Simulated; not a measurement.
# Free carriers and the phonons of ZnO (zincite, P6_3mc)

Aim: how far do free carriers move the optical modes of ZnO (zincite, P6_3mc)?

Main program and level: unnamed code; DFT LDA, scalar-relativistic, plane waves, PAW; PAW set soft_1.

## (1) Set-up

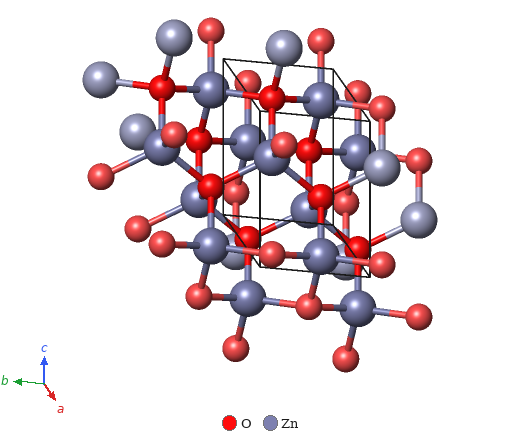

The starting structure, seen from a free direction (oxygen red, zinc blue). 2×2×1 cells are drawn. Some periodic images of atoms are drawn too.

## (2) Bringing the structure to rest

The cell and atoms are relaxed, since residual forces and stress would shift the frequencies.

input.yaml

```yaml
crystal:
  lattice:
    - [3.249308, 0.0, 0.0]
    - [-1.624654, 2.8139832727, 0.0]
    - [0.0, 0.0, 5.205709]
  atoms:
    - { symbol: O, position: [0.66666667, 0.33333333, 0.37901] }
    - { symbol: O, position: [0.33333333, 0.66666667, 0.87901] }
    - { symbol: Zn, position: [0.33333333, 0.66666667, 0.5] }
    - { symbol: Zn, position: [0.66666667, 0.33333333, 0.0] }
kpoints:
  mp_grid: { grid: [9, 9, 6] }
hamiltonian:
  xc: lda
  pseudopotentials: { kind: paw, paw: { folder: soft_1 }, xc_functional: pbe }
scf:
  occupations: { method: gaussian, width: 0.02 }
output:
  forces: true
  stress: true
  eigenvalues: true
  write_density: true
  write_potential: true
  elf: true
  volumetric_format: npy
relax:
  adjacent_minimum: "off"
  f_tol: 0.005
  max_steps: 80
  cell: { stress_tol: 0.05 }
```

Run with:

```
> dft run input.yaml --threads 4 --pin off --max-ram 16384MiB --backend cpu --events-out ev --progress --plain --runs-dir out
```

Numbers of over 12 decimals in the logs are rounded to 6 here.

What it wrote:

```text
Engine: dft, aarch64-unknown-linux-gnu
Pseudopotentials: kind: paw
Pseudopotential: O, paw, valence charge 6, recommended cutoff 420 eV (normal), soft_1/O.paw
Pseudopotential: Zn, paw, valence charge 12, recommended cutoff 420 eV (normal), soft_1/Zn.paw
Functional definition: SPW92
  exchange = slater_x
  correlation = pw_c
Crystal: 4 atoms, lattice volume = 47.598 Å³
Basis set: ecut = 420 eV, 941 PW (Γ)
Bands: 22, of which v1, the nominal top of the filled ones, is band 18 counted from 1 (17 counted from 0)
Symmetry: 12 space group operations
Space group: P63mc (ITA 186), of the structure as read, at distance tolerance 3.6e-5 Å
k-points: 48 of 486 (time reversal used)
Non-local potential: O, projectors of the file, l = 0: 2, l = 1: 2, l = 2: 1
Non-local potential: Zn, projectors of the file, l = 0: 2, l = 1: 2, l = 2: 3, l = 3: 1
PAW form: soft (Blöchl's): semilocal exchange-correlation on the pseudo side does not see the compensation charge
PAW frozen core: O, regenerated for the run's functional, and the local potential with it (the file was generated under x = pbe(κ = 0.804, μ = 0.219515), c = pbe(β = 0.066725))
PAW frozen core: Zn, regenerated for the run's functional, and the local potential with it (the file was generated under x = pbe(κ = 0.804, μ = 0.219515), c = pbe(β = 0.066725))
PAW one-centre angular grid: O, 110 points (default); XC on 64 Gauss nodes
PAW one-centre angular grid: Zn, 590 points (default); XC on 64 Gauss nodes
Initial density: superposition of atomic densities (chi_scale 0.1, normalization cell, long waves kept (reshape's long-wave potential 0.00 eV rms))
Initial wavefunctions: pseudopotential atomic-orbital guess
Functional: x = slater, c = lda
SCF iter   1: F=—  HF=-7604.883740 eV  |F-HF|=—  |Δ(HF+E_count)|=         —  Δρ=1.09e-1  dr2=3.07e0  ethr=3.10e-3  ⟨swp⟩=6.1  Hψ=5383  notcnv=0
preconditioner: auto → Resta (q_TF=auto, 2.604 Å⁻¹)  ε∞=6.5  [insulator: Δε(μ)=1.122 eV  Ē_g=13.797 eV  σ=0.020 eV  W_gap=1.00  n_scr=22 (ndim 8)  ℏωp=32.3 eV  f_vac=0.000  D(μ)=0.00/eV (n_scr^D=0)  ε∞_Penn≈6.5]
SCF iter   2: F=—  HF=-7604.017565 eV  |F-HF|=—  |Δ(HF+E_count)|=   8.66e-1  Δρ=2.23e-2  dr2=1.71e-1  ethr=3.10e-3  ⟨swp⟩=2.5  Hψ=2431  notcnv=0
SCF iter   3: F=—  HF=-7603.909531 eV  |F-HF|=—  |Δ(HF+E_count)|=   1.08e-1  Δρ=1.64e-2  dr2=1.14e-1  ethr=4.76e-4  ⟨swp⟩=2.0  Hψ=2400  notcnv=0
SCF iter   4: F=—  HF=-7603.896631 eV  |F-HF|=—  |Δ(HF+E_count)|=   1.29e-2  Δρ=6.98e-3  dr2=1.47e-2  ethr=3.17e-4  ⟨swp⟩=2.1  Hψ=2024  notcnv=0
SCF iter   5: F=—  HF=-7603.902089 eV  |F-HF|=—  |Δ(HF+E_count)|=   5.46e-3  Δρ=1.75e-3  dr2=1.90e-3  ethr=4.07e-5  ⟨swp⟩=2.1  Hψ=2260  notcnv=0
SCF iter   6: F=—  HF=-7603.901847 eV  |F-HF|=—  |Δ(HF+E_count)|=   2.42e-4  Δρ=6.90e-4  dr2=1.60e-4  ethr=5.29e-6  ⟨swp⟩=2.8  Hψ=1957  notcnv=0
SCF iter   7: F=—  HF=-7603.901884 eV  |F-HF|=—  |Δ(HF+E_count)|=   3.76e-5  Δρ=1.57e-4  dr2=5.72e-6  ethr=4.43e-7  ⟨swp⟩=2.4  Hψ=1844  notcnv=0
SCF iter   8: F=—  HF=-7603.901885 eV  |F-HF|=—  |Δ(HF+E_count)|=   1.31e-6  Δρ=1.89e-5  dr2=1.84e-7  ethr=1.59e-8  ⟨swp⟩=2.0  Hψ=1780  notcnv=0
SCF iter   9: F=-7603.901886 eV  HF=-7603.901886 eV  |F-HF|=6.09e-11  |Δ(HF+E_count)|=   4.28e-8  Δρ=2.95e-6  dr2=4.83e-9  ethr=2.78e-10  ⟨swp⟩=9.0  Hψ=7363  notcnv=0
SCF 1 converged in 9 iterations: F = -7603.901886 eV  dr2 = 4.83e-9
  greatest PAW one-centre occupation: 0.988 electrons in one spin orbital (limit 2), on the Zn atom at site 3 (counted from 0), in its partial waves of l = 2
relax step   1: F+E_penalty+E_count = -7603.90188553 eV  Δ(F+E_penalty+E_count) = +0.000e0 eV  max|allowed force component| = 5.162e-2 eV/Å  Δτ_max = 0.0000 Å  P = -7.043 GPa  Ω = 47.598 Å³  (9 SCF iters, dr2 threshold 1.00e-7 eV, accepted)
Crystal: 4 atoms, lattice volume = 46.412 Å³
Initial density: handed on by an earlier stage of this run
Initial wavefunctions: those handed on with the density
iter 1 solved again at ethr=8.46e-6 eV; its pass at ethr=3.10e-3 eV (dr2=3.05e-3 eV) is discarded
SCF iter   1: F=—  HF=-7603.947098 eV  |F-HF|=—  |Δ(HF+E_count)|=         —  Δρ=2.87e-3  dr2=2.95e-3  ethr=8.46e-6  ⟨swp⟩=2.1  Hψ=6618  notcnv=0
preconditioner: auto → Resta (q_TF=auto, 2.615 Å⁻¹)  ε∞=7.6  [insulator: Δε(μ)=0.794 eV  Ē_g=12.755 eV  σ=0.020 eV  W_gap=1.00  n_scr=22 (ndim 8)  ℏωp=32.7 eV  f_vac=0.027  D(μ)=0.00/eV (n_scr^D=0)  ε∞_Penn≈7.6]
SCF iter   2: F=—  HF=-7603.946347 eV  |F-HF|=—  |Δ(HF+E_count)|=   7.52e-4  Δρ=7.40e-4  dr2=2.48e-4  ethr=8.18e-6  ⟨swp⟩=2.0  Hψ=1999  notcnv=0
SCF iter   3: F=—  HF=-7603.946275 eV  |F-HF|=—  |Δ(HF+E_count)|=   7.14e-5  Δρ=4.66e-4  dr2=1.27e-4  ethr=6.89e-7  ⟨swp⟩=2.0  Hψ=1692  notcnv=0
SCF iter   4: F=—  HF=-7603.946253 eV  |F-HF|=—  |Δ(HF+E_count)|=   2.25e-5  Δρ=3.64e-4  dr2=3.03e-5  ethr=3.53e-7  ⟨swp⟩=2.1  Hψ=1807  notcnv=0
SCF iter   5: F=—  HF=-7603.946247 eV  |F-HF|=—  |Δ(HF+E_count)|=   6.02e-6  Δρ=1.08e-4  dr2=3.13e-6  ethr=8.42e-8  ⟨swp⟩=2.0  Hψ=1809  notcnv=0
SCF iter   6: F=-7603.946248 eV  HF=-7603.946248 eV  |F-HF|=8.18e-8  |Δ(HF+E_count)|=   1.18e-6  Δρ=1.70e-5  dr2=8.74e-8  ethr=1.11e-9  ⟨swp⟩=8.0  Hψ=8283  notcnv=0
SCF 2 converged in 6 iterations: F = -7603.946248 eV  dr2 = 8.74e-8
relax step   2: F+E_penalty+E_count = -7603.94624796 eV  Δ(F+E_penalty+E_count) = -4.436e-2 eV  max|allowed force component| = 3.854e-2 eV/Å  Δτ_max = 0.0007 Å  P = -3.473 GPa  Ω = 46.412 Å³  energy of the carried Pulay correction = +4.243e-3 eV  (6 SCF iters, dr2 threshold 4.00e-7 eV, accepted)
Crystal: 4 atoms, lattice volume = 45.306 Å³
Basis set: ecut = 420 eV, 881 PW (Γ)
iter 1 solved again at ethr=8.24e-6 eV; its pass at ethr=3.10e-3 eV (dr2=2.97e-3 eV) is discarded
SCF iter   1: F=—  HF=-7603.962850 eV  |F-HF|=—  |Δ(HF+E_count)|=         —  Δρ=2.88e-3  dr2=2.88e-3  ethr=8.24e-6  ⟨swp⟩=2.1  Hψ=6676  notcnv=0
preconditioner: auto → Resta (q_TF=auto, 2.626 Å⁻¹)  ε∞=7.6  [insulator: Δε(μ)=0.824 eV  Ē_g=12.931 eV  σ=0.020 eV  W_gap=1.00  n_scr=22 (ndim 8)  ℏωp=33.1 eV  f_vac=0.022  D(μ)=0.00/eV (n_scr^D=0)  ε∞_Penn≈7.6]
SCF iter   2: F=—  HF=-7603.962108 eV  |F-HF|=—  |Δ(HF+E_count)|=   7.42e-4  Δρ=7.28e-4  dr2=2.29e-4  ethr=8.00e-6  ⟨swp⟩=2.0  Hψ=1985  notcnv=0
SCF iter   3: F=—  HF=-7603.962044 eV  |F-HF|=—  |Δ(HF+E_count)|=   6.46e-5  Δρ=4.59e-4  dr2=1.16e-4  ethr=6.35e-7  ⟨swp⟩=2.0  Hψ=1702  notcnv=0
SCF iter   4: F=—  HF=-7603.962024 eV  |F-HF|=—  |Δ(HF+E_count)|=   1.96e-5  Δρ=3.60e-4  dr2=2.86e-5  ethr=3.22e-7  ⟨swp⟩=2.0  Hψ=1798  notcnv=0
SCF iter   5: F=—  HF=-7603.962018 eV  |F-HF|=—  |Δ(HF+E_count)|=   6.53e-6  Δρ=1.04e-4  dr2=2.83e-6  ethr=7.96e-8  ⟨swp⟩=2.0  Hψ=1810  notcnv=0
SCF iter   6: F=-7603.962019 eV  HF=-7603.962019 eV  |F-HF|=7.25e-8  |Δ(HF+E_count)|=   1.14e-6  Δρ=1.67e-5  dr2=7.41e-8  ethr=1.11e-9  ⟨swp⟩=8.1  Hψ=8357  notcnv=0
SCF 3 converged in 6 iterations: F = -7603.962019 eV  dr2 = 7.41e-8
relax step   3: F+E_penalty+E_count = -7603.96201871 eV  Δ(F+E_penalty+E_count) = -1.577e-2 eV  max|allowed force component| = 8.615e-4 eV/Å  Δτ_max = 0.0007 Å  P = +0.315 GPa  Ω = 45.306 Å³  energy of the carried Pulay correction = +8.293e-3 eV  (6 SCF iters, dr2 threshold 4.00e-7 eV, accepted)
[...]
relax step   4: F+E_penalty+E_count = -7603.96178457 eV  Δ(F+E_penalty+E_count) = +2.341e-4 eV  max|allowed force component| = 4.838e-4 eV/Å  Δτ_max = 0.0000 Å  P = +0.003 GPa  Ω = 45.392 Å³  energy of the carried Pulay correction = +7.975e-3 eV  (4 SCF iters, dr2 threshold 2.65e-7 eV, accepted)
[...]
relax step   5: F+E_penalty+E_count = -7603.95525011 eV  Δ(F+E_penalty+E_count) = +6.534e-3 eV  max|allowed force component| = 6.843e-4 eV/Å  Δτ_max = 0.0000 Å  P = -0.209 GPa  Ω = 45.392 Å³  stress off target by 2.25e-1 GPa  SCF on the basis re-selected at this cell (its energy is not comparable with the rows above)  (7 SCF iters)
[...]
relax step   6: F+E_penalty+E_count = -7603.95549835 eV  Δ(F+E_penalty+E_count) = -2.482e-4 eV  max|allowed force component| = 3.586e-4 eV/Å  Δτ_max = 0.0001 Å  P = -0.002 GPa  Ω = 45.334 Å³  energy of the carried Pulay correction = +2.095e-4 eV  (4 SCF iters, dr2 threshold 1.26e-7 eV, accepted)
iter 1 solved again at ethr=3.61e-7 eV; its pass at ethr=3.10e-3 eV (dr2=1.30e-4 eV) is discarded
SCF iter   1: F=—  HF=-7603.955353 eV  |F-HF|=—  |Δ(HF+E_count)|=         —  Δρ=2.41e-5  dr2=1.33e-7  ethr=3.61e-7  ⟨swp⟩=3.1  Hψ=8403  notcnv=0
eigensolver tolerance schedule: the retry pair's looser diagonalisation over-reported the residual by 980.30 of it (diagonalisation noise at 0.13 of the residual, at the tolerance the schedule requests for it); recorded, not acted on — ethr = c·dr2/N_el stays at c = 1.0e-1
preconditioner: auto → Resta (q_TF=auto, 2.625 Å⁻¹)  ε∞=7.6  [insulator: Δε(μ)=0.794 eV  Ē_g=12.905 eV  σ=0.020 eV  W_gap=1.00  n_scr=22 (ndim 8)  ℏωp=33.1 eV  f_vac=0.025  D(μ)=0.00/eV (n_scr^D=0)  ε∞_Penn≈7.6]
SCF iter   2: F=—  HF=-7603.955352 eV  |F-HF|=—  |Δ(HF+E_count)|=   7.16e-7  Δρ=9.24e-6  dr2=2.10e-8  ethr=3.68e-10  ⟨swp⟩=2.9  Hψ=2191  notcnv=0
SCF iter   3: F=—  HF=-7603.955352 eV  |F-HF|=—  |Δ(HF+E_count)|=   3.16e-9  Δρ=6.41e-6  dr2=8.84e-9  ethr=5.83e-11  ⟨swp⟩=2.0  Hψ=1775  notcnv=0
SCF iter   4: F=—  HF=-7603.955352 eV  |F-HF|=—  |Δ(HF+E_count)|=   1.28e-9  Δρ=2.62e-6  dr2=2.59e-9  ethr=2.46e-11  ⟨swp⟩=1.7  Hψ=1515  notcnv=0
SCF iter   5: F=—  HF=-7603.955352 eV  |F-HF|=—  |Δ(HF+E_count)|=  1.44e-10  Δρ=1.25e-6  dr2=6.25e-10  ethr=7.21e-12  ⟨swp⟩=1.0  Hψ=1056  notcnv=0
SCF iter   6: F=-7603.955352 eV  HF=-7603.955352 eV  |F-HF|=1.18e-11  |Δ(HF+E_count)|=  6.73e-11  Δρ=2.76e-7  dr2=2.60e-11  ethr=1.00e-12  ⟨swp⟩=5.0  Hψ=6075  notcnv=0
SCF 7 converged in 6 iterations: F = -7603.955352 eV  dr2 = 2.60e-11
relax step   7: F+E_penalty+E_count = -7603.95535228 eV  Δ(F+E_penalty+E_count) = +1.461e-4 eV  max|allowed force component| = 3.470e-4 eV/Å  Δτ_max = 0.0000 Å  P = -0.005 GPa  Ω = 45.334 Å³  stress off target by 9.08e-3 GPa  SCF on the basis re-selected at this cell (its energy is not comparable with the rows above)  (6 SCF iters)
basis re-selected at this cell: Δ(F+E_penalty+E_count) = +1.461e-4 eV, ΔP = -0.003 GPa vs the last step (what re-selecting the basis moved, of the pressure what is left beyond the Pulay correction that the steps carried, after the strain that the cell walked since its last selection, with what the two solves' SCF thresholds leave and, on support functions, any second-order correction that the steps lacked; it is no m [...]
SCF converged after 6 iterations
Free energy (F): -7603.955352 eV
Harris-Foulkes:  -7603.955352 eV  (|F-HF|=1.18e-11)
Internal energy: -7603.955352 eV  (E = F + TS)
E sigma→0 (E₀):  -7603.955352 eV
Fermi energy:    7.884119 eV
--- Per-component energies (eV) ---
  E_band       = 67.938722
  E_kinetic    = 631.685121
  E_local      = -4370.357966  (includes V_loc(G=0)·N_el)
  E_nonlocal   = 1763.223662
  E_hartree    = 1633.789934
  E_xc         = -295.641703
  E_vxc        = -283.482468  (∫ρ·V_xc dr)
  E_paw        = -3958.608711  (= ΣΔE_a)
  E_vpaw       = -940.710511  (= ΣTr[D̂ρ^β])
  E_aug_tail   = 0.001150  (compensation charges beyond the density's cutoff)
  E_ewald      = -3011.354969
  E_core_change = 3.308130  (= ΣΔE_core)
  E_smearing   = -0.000000  (= −TS)
  E_closure    = -0.000000  (closes the sum)
  Σ components = -7603.955352   (vs F -7603.955352, Δ=0.00e0)
--- Forces (eV/Å), atoms counted from 1 ---
  atom   1  O     -0.00000000    -0.00000000    -0.00035008
  atom   2  O      0.00000000     0.00000000    -0.00035008
  atom   3  Zn    -0.00000000    -0.00000000     0.00034385
  atom   4  Zn    -0.00000000     0.00000000     0.00034385
  max |Σ_I F_I| component: 1.25e-5 eV/Å
--- Stress (GPa, compression-positive) ---
       -0.009081       0.000000      -0.000000
        0.000000      -0.009081      -0.000000
       -0.000000      -0.000000       0.002623
  P = ⅓ Tr σ = -0.0052 GPa (-0.052 kbar)
--- Band table (eV; the first three rows and the last of 48) ---
  k-point 0: bands = [... 14 lower, 6.6272, 7.3796, 7.4870, 7.4870, 8.2809, 12.7707, 15.6760, 20.4732]
  k-point 1: bands = [... 14 lower, 6.6852, 6.8177, 7.4305, 7.4305, 8.9280, 12.5255, 15.8905, 20.4764]
  k-point 2: bands = [... 14 lower, 6.8443, 6.8443, 7.2747, 7.2747, 9.9392, 11.8745, 16.5114, 18.9490]
  k-point 47: bands = [... 14 lower, 4.6038, 4.6038, 6.1142, 6.1142, 15.4053, 15.4053, 15.5625, 15.5625]
--- Relaxed structure (5 steps of the walk, 5 accepted, 2 SCFs on fresh bases) ---
  F+E_penalty+E_count = -7603.95535228 eV   max|allowed force component| = 3.470e-4 eV/Å   (the final SCF, on the basis selected at the relaxed cell)
  cell:  # Å, volume = 45.3345 Å³
    - [3.187455, 0, 0]
    - [-1.593727, 2.760417, -1.5243648010024165e-18]
    - [0, -2.8199881786146208e-18, 5.152403]
  atoms:
    - { symbol: O, position: [0.666667, 0.333333, 0.378738] }
    - { symbol: O, position: [0.333333, 0.666667, 0.878738] }
    - { symbol: Zn, position: [0.333333, 0.666667, 0.500272] }
    - { symbol: Zn, position: [0.666667, 0.333333, 0.000272441] }
```

Wall time 14 s (4 threads of Arm Neoverse V1, shared host); peak memory 0.4 GiB.

Relaxation path:

```csv
step,energy less that of the first step (eV),largest force component (eV/Å),pressure (GPa),volume (Å³)
1,0.0000,0.0516,-7.04,47.60
2,-0.0444,0.0385,-3.47,46.41
3,-0.0601,0.0009,0.31,45.31
4,-0.0599,0.0005,0.00,45.39
5*,-0.0534,0.0007,-0.21,45.39
6,-0.0536,0.0004,0.00,45.33
7*,-0.0535,0.0003,-0.01,45.33
```

Relaxation steps marked * repeat the geometry before them on a plane-wave basis chosen anew for their cell, so energy and pressure can jump there.

Forces are held to the 12 operations that the run works with; a distortion that breaks them can't arise in this run.

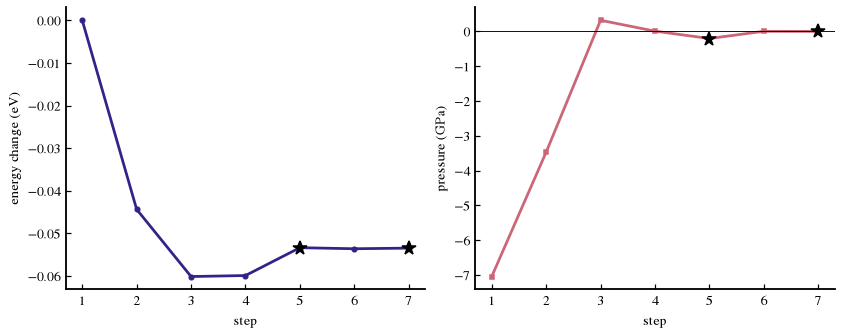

Energy and pressure along the relaxation. Stars mark steps on a basis chosen anew.

```
conventional cell, symmetrised  before  after  change
                         a (Å)   3.249  3.187  -1.9 %
                         b (Å)   3.249  3.187  -1.9 %
                         c (Å)   5.206  5.152  -1.0 %
              volume (Å³/atom)   11.90  11.33  -4.8 %
```

Final coordinates:

```xyz
4
Lattice="3.1875 0.0000 0.0000 -1.5937 2.7604 0.0000 0.0000 0.0000 5.1524" Properties=species:S:1:pos:R:3 pbc="T T T"
O     1.5937    0.9201    1.9514
O     0.0000    1.8403    4.5276
Zn    0.0000    1.8403    2.5776
Zn    1.5937    0.9201    0.0014
```

Numbers from this step:

- pressure: -0.005180 GPa
- gap on the k-mesh: 0.7939 eV
- volume per atom: 11.33 Å³

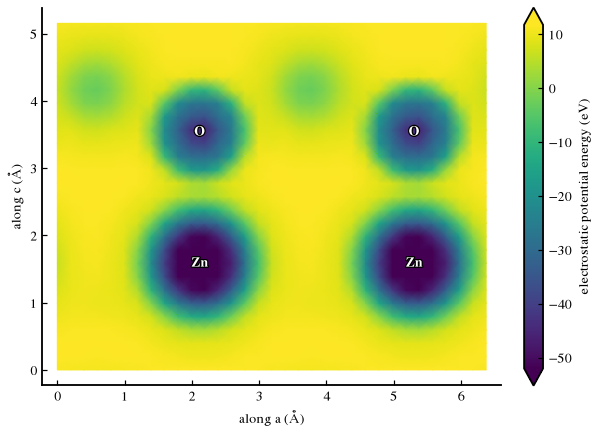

Electrostatic potential energy in the ac plane at fractional y = 0.333, with atoms of O and Zn within 0.2 Å of it. With pseudopotentials it is smooth inside the atoms' cores, unlike the true potential. The map starts off the cell's origin, so that atoms lie inside it.

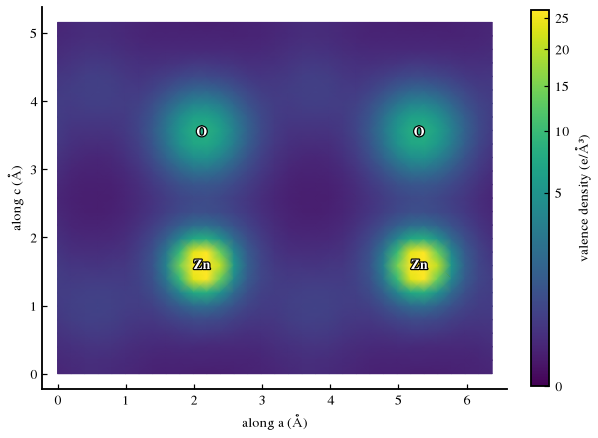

Valence density in the ac plane at fractional y = 0.333, with atoms of O and Zn within 0.2 Å of it. It is the smooth field of the valence electrons, not physical close to the nuclei. The map starts off the cell's origin, so that atoms lie inside it. The colour scale is stretched toward low values.

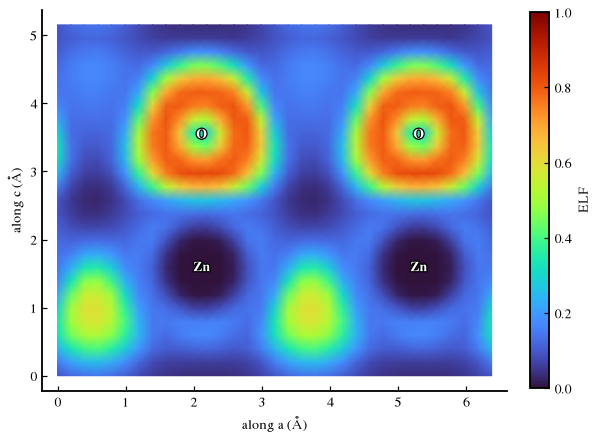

ELF in the ac plane at fractional y = 0.333, with atoms of O and Zn within 0.2 Å of it. It is the smooth field of the valence electrons, not physical close to the nuclei. The map starts off the cell's origin, so that atoms lie inside it.

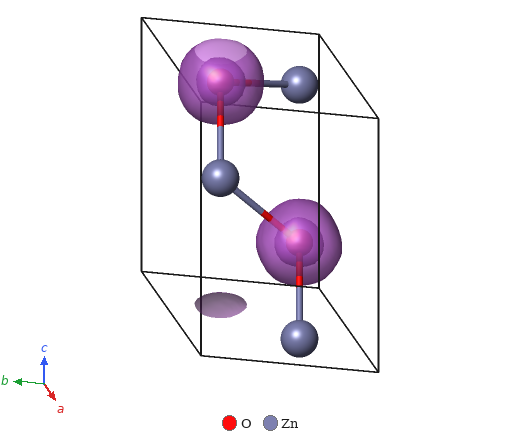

Surface of ELF = 0.75.

In this step the volume went from 11.90 to 11.33 Å³/atom.

## (3) Tight relaxation

Phonons need small forces and stress, so the relaxation is finished with tight tolerances on 9×9×6 k points.

input.yaml

```yaml
crystal:
  lattice:
    - [3.1874548006, 0.0, 0.0]
    - [-1.5937274003, 2.7604168307, 0.0]
    - [0.0, 0.0, 5.1524026984]
  atoms:
    - { symbol: O, position: [0.6666666667, 0.3333333333, 0.3787375587] }
    - { symbol: O, position: [0.3333333333, 0.6666666667, 0.8787375587] }
    - { symbol: Zn, position: [0.3333333333, 0.6666666667, 0.5002724413] }
    - { symbol: Zn, position: [0.6666666667, 0.3333333333, 0.0002724413] }
kpoints:
  mp_grid: { grid: [9, 9, 6] }
hamiltonian:
  xc: lda
  pseudopotentials: { kind: paw, paw: { folder: soft_1 }, xc_functional: pbe }
scf:
  occupations: { method: fixed }
output:
  forces: true
  stress: true
  eigenvalues: true
relax:
  adjacent_minimum: "off"
  f_tol: 0.001
  max_steps: 60
  cell: { stress_tol: 0.01 }
```

What it wrote:

```text
[...]
Crystal: 4 atoms, lattice volume = 45.334 Å³
Basis set: ecut = 420 eV, 881 PW (Γ)
Bands: 22, of which v1, the nominal top of the filled ones, is band 18 counted from 1 (17 counted from 0)
Symmetry: 12 space group operations
[...]
k-points: 48 of 486 (time reversal used)
[...]
--- Relaxed structure (1 steps of the walk, 1 accepted, 1 SCFs on fresh bases) ---
[...]
cell:  # Å, volume = 45.3345 Å³
    - [3.187455, 0.0, 0.0]
    - [-1.593727, 2.760417, 0.0]
    - [0.0, 0.0, 5.1524026984]
  atoms:
    - { symbol: O, position: [0.666667, 0.333333, 0.3787375587] }
    - { symbol: O, position: [0.333333, 0.666667, 0.8787375587] }
    - { symbol: Zn, position: [0.333333, 0.666667, 0.5002724413] }
    - { symbol: Zn, position: [0.666667, 0.333333, 0.0002724413] }
[key lines of the parts left out:]
SCF converged after 7 iterations
Free energy (F): -7603.955352 eV
Fermi energy:    7.486976 eV
P = ⅓ Tr σ = -0.0052 GPa (-0.052 kbar)
```

It took 4.2 s on 4 threads; peak memory 0.38 GiB; 15 s of CPU time.

Little changed from the start: no atom moved by 0.005 Å and no cell edge by 0.1 %.

Numbers from this step:

- pressure: -0.005194 GPa

The largest force component left is 0.35 meV/Å and the pressure is -0.005 GPa, within the tolerances set. The cell now holds 11.33 Å³/atom.

[end of part 1 of 2]

[Logs are printed without paths, hosts, clocks, repeated set-up lines and the standing remarks that a program may print on its own settings, such as how far it seeks lower states.]

[Hosts, paths, dates, database ids (printed as entryN), source tags and the programs' standing remarks are cut or masked in the printed files.]
